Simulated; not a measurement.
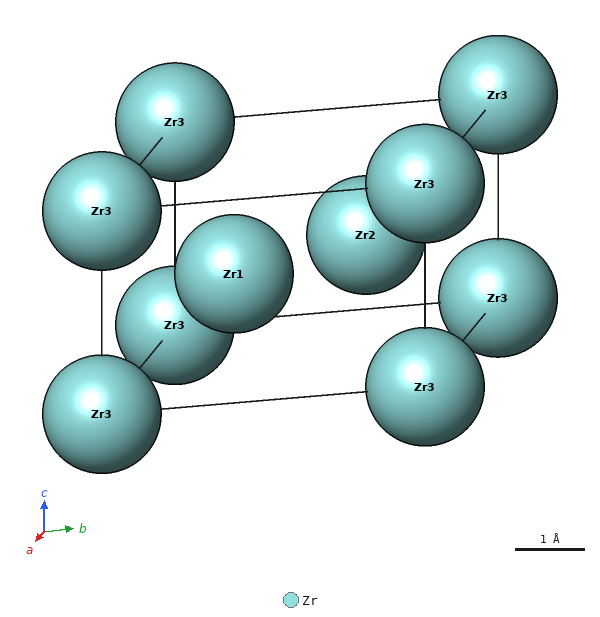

**Figure 1.** The structure as given in the input (spheres-only view of the cell of the calculation, seen slightly off an axis; atoms are numbered from 1 in the order of the input).

Run report: Zr, geometry relaxation

- system: Zr (3 atoms in the cell)
- method: DFT, PBE, plane waves, PAW, no spin polarisation

The structure was built on a prototype by a generator; it need not be a known phase. Figures and captions count atoms from 1; the log counts them from 0 in places.

### Input file
```yaml
crystal:
  lattice:
    - [4.9485078317, 0.0, 0.0]
    - [-2.4742539159, 4.2855334931, 0.0]
    - [0.0, 0.0, 3.0799854623]
  atoms:
    - { symbol: Zr, position: [0.6666666667, 0.3333333333, 0.5] }
    - { symbol: Zr, position: [0.3333333333, 0.6666666667, 0.5] }
    - { symbol: Zr, position: [0.0, 0.0, 0.0] }
basis:
  ecutwfc: 420
kpoints:
  mp_grid: { grid: [6, 6, 6] }
hamiltonian:
  xc: pbe
scf:
  occupations: { method: fermi_dirac, width: 0.15 }
output:
  forces: true
  stress: true
  eigenvalues: true
relax:
  adjacent_minimum: "off"
  f_tol: 0.01
  max_steps: 30
  cell: { stress_tol: 0.1, fix: [volume] }
```

Hardware: 1 thread of Arm Neoverse N1, 24 GiB of memory available, shared host.

Command:
```bash
dft run input.yaml --threads 1 --pin off --max-ram 2560MiB --backend cpu --events-out ev --progress --plain --runs-dir out
```

### Output
```
band count auto-derived: 23 (N_el = 36.0; filled up to band 18; 22 by the electrons, moments and atoms)
Engine: dft, aarch64-unknown-linux-gnu
Pseudopotentials: kind: paw
Pseudopotential: Zr, paw, valence charge 12, recommended cutoff 420 eV (normal), Zr.paw
Functional definition: PBE
  parameter kappa = 0.804
  parameter beta = 0.06672455060314922
  exchange = pbe_x(kappa = kappa, mu = beta*pi^2/3)
  correlation = pbe_c(beta = beta)
Crystal: 3 atoms, lattice volume = 65.317 Å³
Basis set: ecut = 420 eV, 1289 PW (Γ), exchange–correlation on 72×72×48 points (8 copies of the dense FFT grid, shifted against one another)
Bands: 23, of which v1, the nominal top of the filled ones, is band 18 counted from 1 (17 counted from 0)
Symmetry: 24 space group operations
Space group: P6/mmm (ITA 191), of the structure as read, at distance tolerance 4.0e-5 Å
k-points: 28 of 216
Non-local potential: Zr, projectors of the file, l = 0: 3, l = 1: 2, l = 2: 2, l = 3: 2
PAW form: soft (Blöchl's): semilocal exchange-correlation on the pseudo side does not see the compensation charge
PAW one-centre angular grid: Zr, 590 points (default); XC on 64 Gauss nodes
Initial density: superposition of atomic densities (neutral atoms: chi_scale 0, normalization atom), corrected by the library's trained network
Initial wavefunctions: pseudopotential atomic-orbital guess
Functional: x = pbe(κ = 0.804, μ = 0.2195149727645171), c = pbe(β = 0.06672455060314922)
SCF iter   1: F=—  HF=-12551.558827 eV  |F-HF|=—  |Δ(HF+E_count)|=         —  Δρ=8.28e-3  dr2=1.25e-1  ethr=1.77e-3  ⟨swp⟩=4.4  Hψ=2328  notcnv=0
preconditioner: auto → none  [metal: Δε(μ)=0.013 eV  Ē_g=3.057 eV  σ=0.150 eV  W_gap=0.02  n_scr=8 (ndim 8)  ℏωp=15.9 eV  f_vac=0.000  D(μ)=2.83/eV (n_scr^D=26)  sad-step TF]
SCF iter   2: F=—  HF=-12551.550012 eV  |F-HF|=—  |Δ(HF+E_count)|=   8.81e-3  Δρ=6.12e-3  dr2=7.15e-2  ethr=3.46e-4  ⟨swp⟩=1.0  Hψ=868  notcnv=0
SCF iter   3: F=—  HF=-12551.540225 eV  |F-HF|=—  |Δ(HF+E_count)|=   9.79e-3  Δρ=1.05e-3  dr2=4.17e-4  ethr=1.99e-4  ⟨swp⟩=2.0  Hψ=778  notcnv=0
SCF iter   4: F=—  HF=-12551.540300 eV  |F-HF|=—  |Δ(HF+E_count)|=   7.53e-5  Δρ=2.97e-4  dr2=1.11e-4  ethr=1.16e-6  ⟨swp⟩=2.3  Hψ=1067  notcnv=0
SCF iter   5: F=—  HF=-12551.540288 eV  |F-HF|=—  |Δ(HF+E_count)|=   1.20e-5  Δρ=8.33e-5  dr2=4.11e-6  ethr=3.09e-7  ⟨swp⟩=2.3  Hψ=940  notcnv=0
SCF iter   6: F=—  HF=-12551.540282 eV  |F-HF|=—  |Δ(HF+E_count)|=   5.90e-6  Δρ=2.32e-5  dr2=5.26e-7  ethr=1.14e-8  ⟨swp⟩=2.6  Hψ=1170  notcnv=0
SCF iter   7: F=-12551.540282 eV  HF=-12551.540282 eV  |F-HF|=5.62e-9  |Δ(HF+E_count)|=   1.11e-8  Δρ=6.34e-6  dr2=1.42e-8  ethr=2.78e-10  ⟨swp⟩=4.4  Hψ=2082  notcnv=0
the search or the solves at the SCF's close seem to have found levels that the self-consistency loop had missed (the run counts 3). By its estimate they hold 3.44e-8 electrons. The energies and the density leave them out; if the run goes on with those levels, later outputs use occupations computed again with them
SCF 1 converged in 7 iterations: F = -12551.540282 eV  dr2 = 1.42e-8
  greatest PAW one-centre occupation: 0.996 electrons in one spin orbital (limit 2), on the Zr atom at site 1 (counted from 0), in its partial waves of l = 0
relax step   1: F+E_penalty+E_count = -12551.54028192 eV  Δ(F+E_penalty+E_count) = +0.000e0 eV  max|allowed force component| = 1.018e-16 eV/Å  Δτ_max = 0.0000 Å  P = +6.474 GPa  Ω = 65.317 Å³  fix = [volume]  reactions: volume +6.474 GPa  (7 SCF iters, dr2 threshold 1.00e-7 eV, accepted)
Initial density: handed on by an earlier stage of this run
Initial wavefunctions: those handed on with the density
iter 1 solved again at ethr=7.28e-8 eV; its pass at ethr=3.10e-3 eV (dr2=2.62e-5 eV) is discarded
SCF iter   1: F=—  HF=-12551.540307 eV  |F-HF|=—  |Δ(HF+E_count)|=         —  Δρ=1.53e-4  dr2=3.16e-5  ethr=7.28e-8  ⟨swp⟩=2.0  Hψ=3376  notcnv=0
preconditioner: auto → none  [metal: Δε(μ)=0.029 eV  Ē_g=3.052 eV  σ=0.150 eV  W_gap=0.05  n_scr=8 (ndim 8)  ℏωp=15.9 eV  f_vac=0.000  D(μ)=2.98/eV (n_scr^D=26)]
SCF iter   2: F=—  HF=-12551.540296 eV  |F-HF|=—  |Δ(HF+E_count)|=   1.11e-5  Δρ=4.79e-5  dr2=1.33e-6  ethr=7.28e-8  ⟨swp⟩=2.0  Hψ=762  notcnv=0
SCF iter   3: F=—  HF=-12551.540296 eV  |F-HF|=—  |Δ(HF+E_count)|=   2.71e-7  Δρ=1.51e-5  dr2=1.15e-7  ethr=3.70e-9  ⟨swp⟩=2.0  Hψ=745  notcnv=0
iter 4 did not close the SCF: its close was put off for the readings that it lacked (scf_convergence_deferred on its scf_iter line)
SCF iter   4: F=-12551.540296 eV  HF=-12551.540296 eV  |F-HF|=4.15e-10  |Δ(HF+E_count)|=   1.85e-9  Δρ=4.14e-6  dr2=6.05e-9  ethr=3.21e-10  ⟨swp⟩=2.0  Hψ=847  notcnv=0
iter 5 did not close the SCF: its close was put off for the readings that it lacked (scf_convergence_deferred on its scf_iter line)
SCF iter   5: F=-12551.540296 eV  HF=-12551.540296 eV  |F-HF|=1.46e-11  |Δ(HF+E_count)|=   1.34e-9  Δρ=5.05e-7  dr2=1.43e-10  ethr=1.68e-11  ⟨swp⟩=2.3  Hψ=1110  notcnv=0
SCF iter   6: F=-12551.540296 eV  HF=-12551.540296 eV  |F-HF|=5.46e-12  |Δ(HF+E_count)|=  9.09e-12  Δρ=8.50e-8  dr2=5.30e-12  ethr=1.00e-12  ⟨swp⟩=1.1  Hψ=1510  notcnv=0
SCF 2 converged in 6 iterations: F = -12551.540296 eV  dr2 = 5.30e-12
relax step   2: F+E_penalty+E_count = -12551.54029560 eV  Δ(F+E_penalty+E_count) = -1.368e-5 eV  max|allowed force component| = 2.282e-16 eV/Å  Δτ_max = 0.0000 Å  P = +6.472 GPa  Ω = 65.317 Å³  energy of the carried Pulay correction = +7.251e-7 eV  fix = [volume]  reactions: volume +6.472 GPa  (6 SCF iters, dr2 threshold 3.21e-8 eV, accepted)
Initial wavefunctions: pseudopotential atomic-orbital guess (no wavefunctions were taken with the density)
iter 1 solved again at ethr=2.42e-8 eV; its pass at ethr=3.10e-3 eV (dr2=8.71e-6 eV) is discarded
SCF iter   1: F=—  HF=-12551.540303 eV  |F-HF|=—  |Δ(HF+E_count)|=         —  Δρ=1.60e-6  dr2=1.81e-10  ethr=2.42e-8  ⟨swp⟩=3.0  Hψ=4424  notcnv=0
eigensolver tolerance schedule: the retry pair's looser diagonalisation over-reported the residual by 48094.05 of it (diagonalisation noise at 0.60 of the residual, at the tolerance the schedule requests for it); recorded, not acted on — ethr = c·dr2/N_el stays at c = 1.0e-1
SCF iter   2: F=—  HF=-12551.540298 eV  |F-HF|=—  |Δ(HF+E_count)|=   5.14e-6  Δρ=7.87e-7  dr2=3.93e-11  ethr=1.00e-12  ⟨swp⟩=3.0  Hψ=1405  notcnv=0
iter 3 did not close the SCF: its close was put off for the readings that it lacked (scf_convergence_deferred on its scf_iter line)
SCF iter   3: F=-12551.540298 eV  HF=-12551.540298 eV  |F-HF|=0.00e0  |Δ(HF+E_count)|=  1.78e-10  Δρ=1.15e-7  dr2=3.68e-12  ethr=1.00e-12  ⟨swp⟩=1.0  Hψ=644  notcnv=0
iter 4 did not close the SCF: its close was put off for the readings that it lacked (scf_convergence_deferred on its scf_iter line)
SCF iter   4: F=-12551.540298 eV  HF=-12551.540298 eV  |F-HF|=7.28e-12  |Δ(HF+E_count)|=  5.46e-12  Δρ=2.69e-8  dr2=2.10e-13  ethr=1.00e-12  ⟨swp⟩=1.0  Hψ=644  notcnv=0
iter 5 did not close the SCF: its close was put off for the readings that it lacked (scf_convergence_deferred on its scf_iter line)
SCF iter   5: F=-12551.540298 eV  HF=-12551.540298 eV  |F-HF|=0.00e0  |Δ(HF+E_count)|=  5.46e-12  Δρ=1.12e-8  dr2=2.75e-14  ethr=1.00e-12  ⟨swp⟩=1.0  Hψ=644  notcnv=0
iter 6 did not close the SCF: its close was put off for the readings that it lacked (scf_convergence_deferred on its scf_iter line)
SCF iter   6: F=-12551.540298 eV  HF=-12551.540298 eV  |F-HF|=1.82e-12  |Δ(HF+E_count)|=  3.64e-12  Δρ=1.35e-9  dr2=1.31e-15  ethr=1.00e-12  ⟨swp⟩=1.0  Hψ=644  notcnv=0
SCF iter   7: F=-12551.540298 eV  HF=-12551.540298 eV  |F-HF|=1.82e-12  |Δ(HF+E_count)|=  3.64e-12  Δρ=1.17e-10  dr2=4.23e-18  ethr=1.00e-12  ⟨swp⟩=1.0  Hψ=1400  notcnv=0
SCF 3 converged in 7 iterations: F = -12551.540298 eV  dr2 = 4.23e-18
relax step   3: F+E_penalty+E_count = -12551.54029773 eV  Δ(F+E_penalty+E_count) = -2.130e-6 eV  max|allowed force component| = 1.480e-16 eV/Å  Δτ_max = 0.0000 Å  P = +6.472 GPa  Ω = 65.317 Å³  fix = [volume]  reactions: volume +6.472 GPa  stress off target by 7.93e-2 GPa on what of the cell is left free  SCF on the basis re-selected at this cell (its energy is not comparable with the rows above)  (7 SCF iters)
```

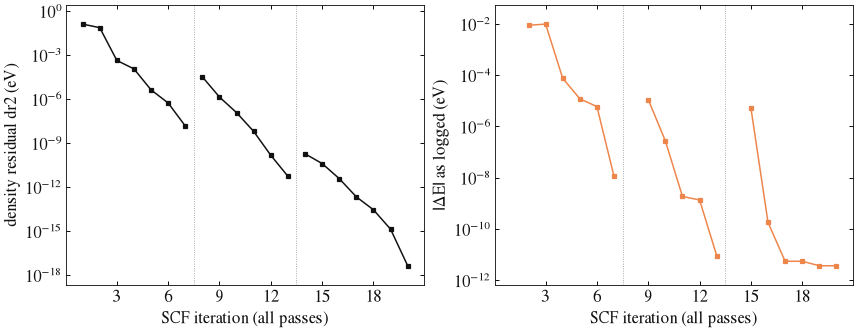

**Figure 2.** Convergence of the self-consistent field: density residual dr2 and size of the energy change against the SCF iteration. The dotted lines part the SCF passes of the relaxation: geometry steps, rejected trials and re-solves on a re-selected basis. The passes take 7, 6 and 7 iterations.

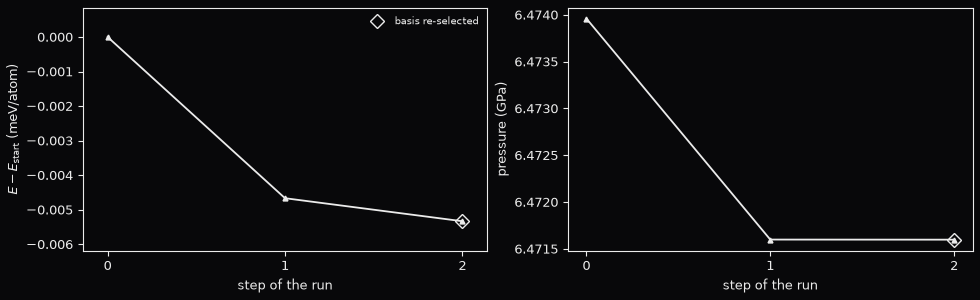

**Figure 3.** Progress of the relaxation, step by step (the first geometry is step 0 here and step 1 in the log). No atom moves by more than 0.005 Å relative to the cell. The space group stays P6/mmm (No. 191). After 1 geometry step the energy has fallen by next to nothing (0.0 meV per atom). All forces vanish by symmetry, so only the cell relaxes. Pressure: 6.47 GPa at the start and 6.47 GPa at the end. A last SCF at the same geometry on a re-selected plane-wave basis shifts the energy by next to nothing (0.0 meV per atom). (Atoms are counted from 1 in the order of the input.)

```
basis re-selected at this cell: Δ(F+E_penalty+E_count) = -2.130e-6 eV, ΔP = -0.000 GPa vs the last step (what re-selecting the basis moved, of the pressure what is left beyond the Pulay correction that the steps carried, after the strain that the cell walked since its last selection, with what the two solves' SCF thresholds leave and, on support functions, any second-order correction that the steps lacked; it is no measure of the basis error at this ecutwfc). This SCF's stress stands 7.93e-2 GPa from its target on what of the cell is left free (relax.cell.stress_tol is 1.00e-1 GPa) and its largest allowed force component is 1.48e-16 eV/Å (relax.f_tol is 1.00e-2 eV/Å): within both
SCF converged after 7 iterations
Free energy (F): -12551.540298 eV
Harris-Foulkes:  -12551.540298 eV  (|F-HF|=1.82e-12)
Internal energy: -12551.312547 eV  (E = F + TS)
E sigma→0 (E₀):  -12551.426422 eV
Entropy (-TS):   -0.227751 eV (-75.917 meV/atom)
Fermi energy:    14.940287 eV
--- Per-component energies (eV) ---
  E_band       = -249.673379
  E_kinetic    = 1004.010192
  E_local      = -1795.902625  (includes V_loc(G=0)·N_el)
  E_nonlocal   = 242.583794
  E_hartree    = 558.469274
  E_xc         = -486.531347
  E_vxc        = -574.937349  (∫ρ·V_xc dr)
  E_paw        = -8862.940336  (= ΣΔE_a)
  E_vpaw       = -242.366013  (= ΣTr[D̂ρ^β])
  E_aug_tail   = 0.000074  (compensation charges beyond the density's cutoff)
  E_ewald      = -3211.001572
  E_smearing   = -0.227751  (= −TS)
  E_closure    = -0.000000  (closes the sum)
  Σ components = -12551.540298   (vs F -12551.540298, Δ=0.00e0)
--- Forces (eV/Å), atoms counted from 1 ---
  atom   1  Zr    -0.00000000     0.00000000     0.00000000
  atom   2  Zr     0.00000000    -0.00000000     0.00000000
  atom   3  Zr     0.00000000     0.00000000     0.00000000
  max |Σ_I F_I| component: 5.55e-17 eV/Å
--- Stress (GPa, compression-positive) ---
        6.511241       0.000000       0.000000
       -0.000000       6.511241       0.000000
        0.000000       0.000000       6.392313
  P = ⅓ Tr σ = 6.4716 GPa (64.716 kbar)
--- Band table (eV; the first three rows and the last of 28) ---
  k-point 0: bands = ["-33.7040", "-33.4777", "-33.2569", "-11.9814", "-11.9814", "-11.8817", "-11.8817", "-11.3911", "-11.0970", "-10.9868", "-10.9455", "-10.9455", "9.3895", "12.4333", "14.5138", "14.5138", "14.5444", "14.5444", "14.7990", "15.8357", "16.6814", "16.6814", "17.3438"]
  k-point 1: bands = ["-33.6775", "-33.4674", "-33.2393", "-11.9559", "-11.9559", "-11.8341", "-11.8341", "-11.5618", "-11.3111", "-11.1610", "-10.9573", "-10.9573", "10.0220", "13.1078", "13.8087", "13.8087", "14.0990", "14.0990", "15.8531", "16.5499", "16.5499", "16.5733", "17.1047"]
  k-point 2: bands = ["-33.6215", "-33.4491", "-33.2039", "-11.9044", "-11.9044", "-11.8765", "-11.7328", "-11.7302", "-11.7302", "-11.4964", "-10.9890", "-10.9890", "11.5421", "12.7248", "12.7248", "13.3164", "13.3164", "14.0730", "16.5215", "16.5215", "16.6637", "16.6637", "18.6810"]
  k-point 27: bands = ["-33.5911", "-33.3153", "-33.3153", "-12.3041", "-11.9755", "-11.9755", "-11.6848", "-11.5063", "-11.5063", "-11.4500", "-11.4500", "-10.8716", "11.7917", "13.3703", "13.3703", "13.8268", "13.8874", "13.8874", "15.5328", "15.5328", "15.9727", "15.9727", "17.7781"]
--- Relaxed structure (2 steps of the walk, 2 accepted, 1 SCFs on fresh bases) ---
  F+E_penalty+E_count = -12551.54029773 eV   max|allowed force component| = 1.480e-16 eV/Å   (the final SCF, on the basis selected at the relaxed cell)
  cell:  # Å, volume = 65.3172 Å³
    - [4.945413765389744, 2.884944057534775e-11, 0.0]
    - [-2.4727068827198564, 4.282853953038349, 0.0]
    - [0.0, 0.0, 3.0838406140979373]
  atoms:
    - { symbol: Zr, position: [0.6666666666666665, 0.3333333333333333, 0.5] }
    - { symbol: Zr, position: [0.33333333333333337, 0.6666666666666666, 0.5] }
    - { symbol: Zr, position: [-1.4311103352339904e-35, -1.9973449409535054e-35, 0.0] }
```

### Trajectory as extended XYZ (Å, eV, eV/Å), 3 frames, from step=1 to step=3
```
3
Lattice="4.9485 0.0000 0.0000 -2.4743 4.2855 0.0000 0.0000 0.0000 3.0800" Properties=species:S:1:pos:R:3:forces:R:3 step=1 energy=-12551.54028 pressure_GPa=6.47
Zr    2.4743    1.4285    1.5400    0.0000   0.0000   0.0000
Zr    0.0000    2.8570    1.5400    0.0000   0.0000   0.0000
Zr    0.0000    0.0000    0.0000    0.0000   0.0000   0.0000
3
Lattice="4.9454 0.0000 0.0000 -2.4727 4.2829 0.0000 0.0000 0.0000 3.0838" Properties=species:S:1:pos:R:3:forces:R:3 step=2 energy=-12551.54030 pressure_GPa=6.47
Zr    2.4727    1.4276    1.5419    0.0000   0.0000   0.0000
Zr    0.0000    2.8552    1.5419    0.0000   0.0000   0.0000
Zr    0.0000    0.0000    0.0000    0.0000   0.0000   0.0000
3
Lattice="4.9454 0.0000 0.0000 -2.4727 4.2829 0.0000 0.0000 0.0000 3.0838" Properties=species:S:1:pos:R:3:forces:R:3 step=3 energy=-12551.54030 pressure_GPa=6.47
Zr    2.4727    1.4276    1.5419    0.0000   0.0000   0.0000
Zr    0.0000    2.8552    1.5419    0.0000   0.0000   0.0000
Zr    0.0000    0.0000    0.0000    0.0000   0.0000   0.0000
```

### Results in brief

| quantity | value |
| --- | --- |
| outcome | converged |
| space group (tolerance 0.01 Å) | P6/mmm (191) |
| electrons treated | 36 |
| free energy | −12551.5403 eV |
| Fermi energy | 14.940 eV |
| gap on the k-point mesh | none (metallic) |
| pressure | 6.47 GPa |
| final volume | 65.32 Å³ |
| largest force (length of the vector) at the end | under 0.001 eV/Å |
| final cell | a = 4.945 Å, b = 4.945 Å, c = 3.084 Å, α = 90.00°, β = 90.00°, γ = 120.00° |
| wall time | 14 s |
| peak memory | 0.34 GiB |

Settings chosen away from the usual ones: volume x 0.94, shape and atoms relaxed. These settings are looser than, or depart from, a standard set-up, so the numbers are not reference values for this system. Results for this metal are sensitive to the k-point mesh.
